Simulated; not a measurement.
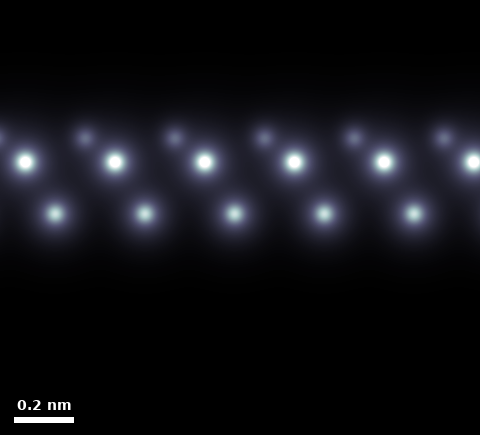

Cross-section of a slab, seen along a direction in its plane, the normal pointing up. Computed as the sum of neutral-atom potentials (tabulated electron scattering factors, B = 0.5 Å²) projected along the beam and smoothed by 0.25 Å; brighter is more positive. The display is stretched by a gamma of 0.6; percentages refer to the linear signal. Structure used: coordinates from a relaxation with the program, DFT, HSE06, plane waves, PAW; the starting structure was generated, so it need not be a known form of this composition. The model holds Hf, O and Se.

Q: How many atomic planes does the slab have, and what do they hold from top to bottom?

A: 3 planes (atoms within 0.35 Å in height count as one plane):

| plane | content | depth below the top plane (Å) |
| --- | --- | --- |
| 1 | O | 0.0 |
| 2 | Hf | 0.8 |
| 3 | Se | 2.5 |

Q: How thick is it, and how does it end on either side?

A: The outermost planes are 2.5 Å apart. The upper face ends in O and the lower in Se, so the sequence of planes is different from the two sides.

The model is a slab of composition HfSeO.

Time and hardware: the HSE06 relaxation behind this (3 atoms in its input) needed 1.9 min on one NVIDIA H100 GPU, with 2 threads of AMD EPYC 7R13 (Zen 3). The host was shared, so the time is rough. The program was a development build.
